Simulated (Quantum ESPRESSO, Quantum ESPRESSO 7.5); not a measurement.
## germanene, 1 layer, stepped through the field along the normal

Aim: how the results for germanene, 1 layer change with the field along the normal.

Program: Quantum ESPRESSO 7.5. Level of theory: plane-wave DFT, PBE, GBRV ultrasoft pseudopotentials (geometry by pw.x at PBE-D3(BJ), GBRV ultrasoft). Results are calculated unless marked as measured.

### 1. The structure

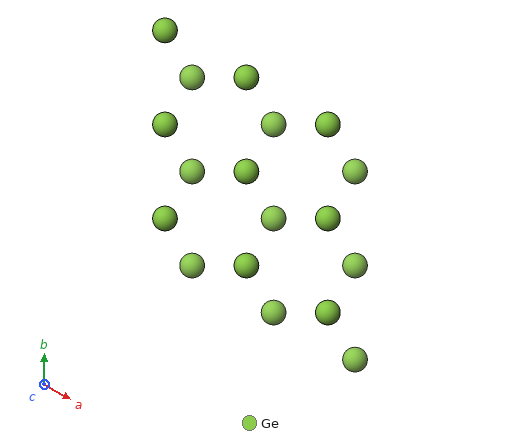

The cell as given, from above (germanium green). 3×3×1 cells are drawn.

The cell holds 2 atoms: 2 Ge. Its edges and angles: a = 4.060 Å, b = 4.060 Å, c = 17.690 Å, α = 90.0°, β = 90.0°, γ = 120.0°. It derives from Ge. Vacuum lies along c.

Set-up: Cell and atoms are relaxed without a field with a D3(BJ) correction and then held. Sawtooth field with dipole correction, 17 Å of vacuum in the starting cell, Fermi-Dirac smearing of 0.002 Ry; bands along a path at each field.

Members -0.05, 0.1, -0.1, 0.2, -0.2, 0.3 and -0.3 took the same steps and show in the table alone.

### 2. Variable-cell relaxation of the reference

What the set-up leaves free in this member is relaxed.

The input, ref.relax.in:

```
&control
  prefix = 'ref.relax'
  outdir = './out'
  pseudo_dir = './pseudo'
  nstep = 80
  forc_conv_thr = 0.0004
  calculation = 'vc-relax'
  etot_conv_thr = 1e-06
/
&system
  ibrav = 0
  nat = 2
  ntyp = 1
  ecutwfc = 50
  ecutrho = 250
  vdw_corr = 'grimme-d3'
  dftd3_version = 4
  occupations = 'smearing'
  smearing = 'fd'
  degauss = 0.004
/
&electrons
  conv_thr = 1e-09
  mixing_beta = 0.4
  electron_maxstep = 120
  mixing_mode = 'plain'
/
&ions
/
&cell
  cell_dofree = '2Dxy'
  press_conv_thr = 0.3
/
ATOMIC_SPECIES
  Ge  72.6300  ge_pbe_v1.4.uspp.F.UPF
CELL_PARAMETERS angstrom
  4.06000000000000 0.00000000000000 0.00000000000000
  -2.03000000000000 3.51606313936482 0.00000000000000
  0.00000000000000 0.00000000000000 17.69000000000000
ATOMIC_POSITIONS crystal
  Ge  0.666666666700 0.333333333300 0.480497456190
  Ge  0.333333333300 0.666666666700 0.519502543810
K_POINTS automatic
  12 12 1 0 0 0
```

Command:

```
OMP_NUM_THREADS=1 mpirun -n 4 pw.x -nk 4 -in ref.relax.in > ref.relax.out
```

Log:

```text
Program PWSCF v.7.5 starts
[citation notice left out]

     Parallel version (MPI & OpenMP), running on       4 processor cores
     Number of MPI processes:                 4
     Threads/MPI process:                     1

     MPI processes distributed on     1 nodes
[...]
Current dimensions of program PWSCF are:
     Max number of different atomic species (ntypx) = 10
     Max number of k-points (npk) =  40000
     Max angular momentum in pseudopotentials (lmaxx) =  4
     Message from routine setup:
     using ibrav=0 with symmetry is DISCOURAGED, use correct ibrav instead

     K-points division:     npool     =       4
     Subspace diagonalization in iterative solution of the eigenvalue problem:
     a serial algorithm will be used

     G-vector sticks info
     --------------------
     sticks:   dense  smooth     PW     G-vecs:    dense   smooth      PW
     Sum        1027     817    241               113779    81307   12801

     Using Slab Decomposition

     bravais-lattice index     =            0
     lattice parameter (alat)  =       7.6723  a.u.
     unit-cell volume          =    1704.1473 (a.u.)^3
     number of atoms/cell      =            2
     number of atomic types    =            1
     number of electrons       =        28.00
     number of Kohn-Sham states=           18
     kinetic-energy cutoff     =      50.0000  Ry
     charge density cutoff     =     250.0000  Ry
     scf convergence threshold =      1.0E-09
     mixing beta               =       0.4000
     number of iterations used =            8  plain     mixing
     energy convergence thresh.=      1.0E-06
     force convergence thresh. =      4.0E-04
     press convergence thresh. =      3.0E-01
     Exchange-correlation=  SLA  PW   PBX  PBC
                           (   1   4   3   4   0   0   0)
     nstep                     =           80

     celldm(1)=   7.672288  celldm(2)=   0.000000  celldm(3)=   0.000000
     celldm(4)=   0.000000  celldm(5)=   0.000000  celldm(6)=   0.000000

     crystal axes: (cart. coord. in units of alat)
               a(1) = (   1.000000   0.000000   0.000000 )
               a(2) = (  -0.500000   0.866025   0.000000 )
               a(3) = (   0.000000   0.000000   4.357143 )

     reciprocal axes: (cart. coord. in units 2 pi/alat)
               b(1) = (  1.000000  0.577350 -0.000000 )
               b(2) = (  0.000000  1.154701  0.000000 )
               b(3) = (  0.000000 -0.000000  0.229508 )

     PseudoPot. # 1 for Ge read from file:
     ./pseudo/ge_pbe_v1.4.uspp.F.UPF
     Pseudo is Ultrasoft + core correction, Zval = 14.0
     Generated by new atomic code, or converted to UPF format
     Using radial grid of  873 points,  6 beta functions with:
                l(1) =   0
                l(2) =   0
                l(3) =   1
                l(4) =   1
                l(5) =   2
                l(6) =   2
     Q(r) pseudized with  8 coefficients,  rinner =    1.400   1.400   1.400
                                                       1.400   1.400

     atomic species   valence    mass     pseudopotential
     Ge               14.00    72.63000     Ge( 1.00)

     12 Sym. Ops., with inversion, found

   Cartesian axes

     site n.     atom                  positions (alat units)
         1        Ge     tau(   1) = (   0.5000000   0.2886751   2.0935961  )
         2        Ge     tau(   2) = (  -0.0000000   0.5773503   2.2635468  )

     --------------------------------------------
     DFT-D3 Dispersion Correction (3-body terms):
     --------------------------------------------
       Reference C6 values for interpolation:

         atom   Coordination number   C6
         Ge         0.000           727.09
         Ge         0.943           633.70
         Ge         1.945           573.31
         Ge         2.919           459.90
         Ge         3.897           360.58

       Values used:

         atom   Coordination number  R0_AB[au]  C6      C8
         Ge         2.934            3.649    459.41  42313.10
         Ge         2.934            3.649    459.41  42313.10

         Molecular C6 ( Ry / a.u.^6 ) =      1837.65

     number of k points=    19  Fermi-Dirac smearing, width (Ry)=  0.0040
                       cart. coord. in units 2pi/alat
        k(    1) = (   0.0000000   0.0000000   0.0000000), wk =   0.0138889
        k(    2) = (   0.0000000   0.0962250   0.0000000), wk =   0.0833333
        k(    3) = (   0.0000000   0.1924501   0.0000000), wk =   0.0833333
        k(    4) = (   0.0000000   0.2886751   0.0000000), wk =   0.0833333
        k(    5) = (   0.0000000   0.3849002   0.0000000), wk =   0.0833333
        k(    6) = (   0.0000000   0.4811252   0.0000000), wk =   0.0833333
        k(    7) = (   0.0000000  -0.5773503   0.0000000), wk =   0.0416667
        k(    8) = (   0.0833333   0.1443376   0.0000000), wk =   0.0833333
        k(    9) = (   0.0833333   0.2405626   0.0000000), wk =   0.1666667
        k(   10) = (   0.0833333   0.3367877   0.0000000), wk =   0.1666667
[...]
k(   19) = (   0.3333333   0.5773503   0.0000000), wk =   0.0277778

     Dense  grid:   113779 G-vectors     FFT dimensions: (  40,  40, 180)

     Smooth grid:    81307 G-vectors     FFT dimensions: (  36,  36, 160)

     Estimated max dynamical RAM per process >     179.62 MB

     Estimated total dynamical RAM >     635.15 MB

     Initial potential from superposition of free atoms

     starting charge      27.9983, renormalised to      28.0000

     negative rho (up, down):  2.239E-04 0.000E+00
     Starting wfcs are   18 randomized atomic wfcs

     total cpu time spent up to now is        3.4 secs

     per-process dynamical memory:    85.3 Mb

     Self-consistent Calculation

     iteration #  1     ecut=    50.00 Ry     beta= 0.40
     Davidson diagonalization with overlap
     ethr =  1.00E-02,  avg # of iterations =  3.9

     Threshold (ethr) on eigenvalues was too large:
     Diagonalizing with lowered threshold

     Davidson diagonalization with overlap
     ethr =  1.21E-04,  avg # of iterations =  3.6

     negative rho (up, down):  2.934E-04 0.000E+00

     total cpu time spent up to now is        7.0 secs

     total energy              =    -427.25448446 Ry
     estimated scf accuracy    <       0.03747319 Ry

     iteration #  2     ecut=    50.00 Ry     beta= 0.40
[...]
negative rho (up, down):  3.640E-04 0.000E+00

[...]
total energy              =    -427.25279310 Ry
     estimated scf accuracy    <       0.00917574 Ry

[...]
Self-consistent Calculation

     iteration #  1     ecut=    50.00 Ry     beta= 0.40
     Davidson diagonalization with overlap
     ethr =  1.00E-06,  avg # of iterations =  3.0

     Threshold (ethr) on eigenvalues was too large:
     Diagonalizing with lowered threshold

     Davidson diagonalization with overlap
     ethr =  1.96E-09,  avg # of iterations =  4.0

     negative rho (up, down):  4.191E-04 0.000E+00

     total cpu time spent up to now is       40.7 secs

     total energy              =    -427.25384041 Ry
     estimated scf accuracy    <       0.00000012 Ry

[...]
iteration #  4     ecut=    50.00 Ry     beta= 0.40
[...]
negative rho (up, down):  4.200E-04 0.000E+00

[...]
End of self-consistent calculation

[...]
the Fermi energy is    -2.1945 ev

!    total energy              =    -427.25384043 Ry
     estimated scf accuracy    <          5.0E-11 Ry
     smearing contrib. (-TS)   =      -0.00015589 Ry
     internal energy E=F+TS    =    -427.25368453 Ry

     The total energy is F=E-TS. E is the sum of the following terms:
     one-electron contribution =   -1115.62335409 Ry
     hartree contribution      =     573.14527139 Ry
     xc contribution           =    -116.44470863 Ry
     ewald contribution        =     231.69152934 Ry
     DFT-D3 Dispersion         =      -0.02242255 Ry

     convergence has been achieved in   4 iterations

     negative rho (up, down):  4.200E-04 0.000E+00

     Forces acting on atoms (cartesian axes, Ry/au):

     atom    1 type  1   force =     0.00000000    0.00000000    0.00153185
     atom    2 type  1   force =     0.00000000    0.00000000   -0.00153185

     Total force =     0.002166     Total SCF correction =     0.000024

     Computing stress (Cartesian axis) and pressure

     negative rho (up, down):  4.200E-04 0.000E+00
          total   stress  (Ry/bohr**3)                   (kbar)     P=       -2.38
  -0.00002304   0.00000000   0.00000000           -3.39        0.00        0.00
   0.00000000  -0.00002304   0.00000000            0.00       -3.39        0.00
   0.00000000   0.00000000  -0.00000249            0.00        0.00       -0.37

     Energy error            =      7.0E-05 Ry
     Gradient error          =      1.5E-03 Ry/Bohr
     Cell gradient error     =      3.4E+00 kbar

     number of scf cycles    =   3
     number of bfgs steps    =   2

     enthalpy           old  =    -427.2537699374 Ry
     enthalpy           new  =    -427.2538404258 Ry

     CASE: enthalpy          _new < enthalpy          _old

     new trust radius        =       0.0092392898 bohr
     new conv_thr            =            3.8E-11 Ry

     new unit-cell volume =   1695.48992 a.u.^3 (   251.24568 Ang^3 )
     density =      0.96006 g/cm^3

CELL_PARAMETERS (angstrom)
   4.049674089  -0.000000000   0.000000000
  -2.024837044   3.507120638   0.000000000
   0.000000000   0.000000000  17.690000000

ATOMIC_POSITIONS (crystal)
Ge               0.6666666667        0.3333333333        0.4807516210
Ge               0.3333333333        0.6666666667        0.5192483790

[...]
NEW-OLD atomic charge density approx. for the potential
     New effective cutoffs (rho, wfc):  251.23   50.25

     negative rho (up, down):  4.175E-04 0.000E+00

     total cpu time spent up to now is       48.5 secs

     per-process dynamical memory:    92.3 Mb

[...]
!    total energy              =    -427.25392971 Ry
[...]
Total force =     0.001187     Total SCF correction =     0.000004
[...]
number of bfgs steps    =   3
[...]
new trust radius        =       0.0138589347 bohr
[...]
!    total energy              =    -427.25403256 Ry
[...]
Total force =     0.000125     Total SCF correction =     0.000029
[...]
number of bfgs steps    =   4
[...]
new trust radius        =       0.0207884020 bohr
[...]
!    total energy              =    -427.25412491 Ry
[...]
Total force =     0.001858     Total SCF correction =     0.000000
[...]
number of bfgs steps    =   5
[...]
new trust radius        =       0.0175800917 bohr
[...]
!    total energy              =    -427.25415505 Ry
[...]
Total force =     0.002835     Total SCF correction =     0.000021
[...]
number of bfgs steps    =   6
[...]
new trust radius        =       0.0039096374 bohr
[...]
!    total energy              =    -427.25416385 Ry
[...]
Total force =     0.002641     Total SCF correction =     0.000016
[...]
number of bfgs steps    =   7
[...]
new trust radius        =       0.0043006011 bohr
[...]
!    total energy              =    -427.25417830 Ry
[...]
Total force =     0.001853     Total SCF correction =     0.000018
[...]
number of bfgs steps    =   8
[...]
new trust radius        =       0.0064509017 bohr
[...]
!    total energy              =    -427.25418903 Ry
[...]
Total force =     0.000531     Total SCF correction =     0.000017
[...]
number of bfgs steps    =   9
[...]
new trust radius        =       0.0023643095 bohr
[...]
!    total energy              =    -427.25418995 Ry
[...]
Total force =     0.000042     Total SCF correction =     0.000002
[...]
Self-consistent Calculation

     iteration #  1     ecut=    50.00 Ry     beta= 0.40
     Davidson diagonalization with overlap
     ethr =  1.00E-06,  avg # of iterations = 14.1

     negative rho (up, down):  2.986E-04 0.000E+00

     total cpu time spent up to now is      173.3 secs

     total energy              =    -427.25478301 Ry
     estimated scf accuracy    <       0.04026581 Ry

[...]
iteration # 10     ecut=    50.00 Ry     beta= 0.40
[...]
negative rho (up, down):  4.276E-04 0.000E+00

[...]
End of self-consistent calculation

          k = 0.0000 0.0000 0.0000 ( 10053 PWs)   bands (ev):

   -26.6572 -26.6572 -26.6007 -26.6007 -26.5831 -26.5147 -26.4149 -26.4149
   -26.3855 -26.3855 -13.4763  -5.6856  -2.5915  -2.5915  -1.5420   0.1414
     1.7624   1.7624

          k = 0.0000 0.0972 0.0000 ( 10023 PWs)   bands (ev):

   -26.6606 -26.6605 -26.6020 -26.5961 -26.5792 -26.5114 -26.4235 -26.4232
   -26.3795 -26.3773 -13.3994  -5.7346  -3.4602  -2.7527  -0.6815   0.1792
     1.6631   2.0555

          k = 0.0000 0.1945 0.0000 ( 10015 PWs)   bands (ev):

   -26.6674 -26.6671 -26.6076 -26.5859 -26.5704 -26.5020 -26.4381 -26.4376
   -26.3711 -26.3634 -13.1705  -6.1154  -4.2445  -3.1227  -0.1000   0.2513
     1.9242   2.3353

          k = 0.0000 0.2917 0.0000 (  9987 PWs)   bands (ev):

   -26.6741 -26.6716 -26.6165 -26.5751 -26.5638 -26.4884 -26.4517 -26.4487
   -26.3666 -26.3505 -12.7962  -7.0590  -4.2925  -3.5263  -0.3447   0.2452
     2.2549   2.9343

          k = 0.0000 0.3889 0.0000 (  9989 PWs)   bands (ev):

   -26.6789 -26.6720 -26.6272 -26.5668 -26.5623 -26.4766 -26.4618 -26.4504
   -26.3669 -26.3404 -12.2956  -8.1528  -3.9667  -3.8593  -0.7768  -0.0183
     2.4547   3.3492

          k = 0.0000 0.4861 0.0000 (  9940 PWs)   bands (ev):

   -26.6816 -26.6686 -26.6377 -26.5638 -26.5622 -26.4729 -26.4676 -26.4420
   -26.3703 -26.3339 -11.7363  -9.1060  -4.0732  -3.5466  -1.2224  -0.3490
     2.9099   4.0084

[...]
k =
[key lines of the parts left out:]
total energy              =    -427.25415747 Ry
the Fermi energy is    -2.1532 ev
convergence has been achieved in   6 iterations
```

Run time: 3.2 min. Hardware: 4 MPI ranks of Intel Xeon Platinum 8259CL at 2.50GHz (Skylake/Cascade Lake), shared host; peak memory 0.83 GiB.

Step by step:

| step | energy less that of the first step (eV) | largest force (eV/Å) | volume (Å³) |
| --- | --- | --- | --- |
| 1 | 0.0000 | 0.0679 | 252.53 |
| 2 | -0.0010 | 0.0545 | 252.19 |
| 3 | -0.0019 | 0.0394 | 251.81 |
| 4 | -0.0032 | 0.0216 | 251.25 |
| 5 | -0.0046 | 0.0023 | 250.40 |
| 6 | -0.0058 | 0.0338 | 249.14 |
| 7 | -0.0062 | 0.0515 | 248.07 |
| 8 | -0.0063 | 0.0480 | 247.83 |
| 9 | -0.0065 | 0.0337 | 247.58 |
| 10 | -0.0067 | 0.0097 | 247.37 |
| 11 | -0.0067 | 0.0008 | 247.34 |
| 12 | -0.0063 | 0.0003 | 247.34 |

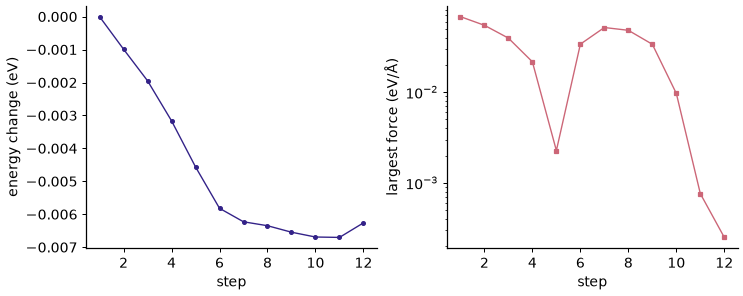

Energy and largest force along the relaxation.

| cell as run | before | after | change |
| --- | --- | --- | --- |
| a (Å) | 4.060 | 4.018 | -1.0 % |
| b (Å) | 4.060 | 4.018 | -1.0 % |

Final coordinates:

```
Ge
1.0
     4.01804    0.00000    0.00000
    -2.00902    3.47972    0.00000
     0.00000    0.00000   17.69000
Ge
2
Direct
  0.66667 0.33333 0.48063
  0.33333 0.66667 0.51937
```

 The last row is no step: it is a fresh SCF in the final cell with a new plane-wave basis, +0 meV from the row before.

Read from the output:

| Item | Value |
| --- | --- |
| free energy | -5813.0890 eV |
| energy at zero smearing | -5813.0879 eV |
| Fermi energy | -2.153 eV |

[end of part 1 of 4]

[Logs are printed without paths, hosts, clocks, repeated set-up lines and the standing remarks that a program may print on its own settings, such as how far it seeks lower states.]

[Hosts, paths, dates, database ids (printed as entryN), source tags and the programs' standing remarks are cut or masked in the printed files.]

[Maps of the electrostatic potential energy from the unnamed code leave out the sawtooth potential of an applied field or a dipole correction, so their vacuum need not be flat; planar profiles and work functions include it.]
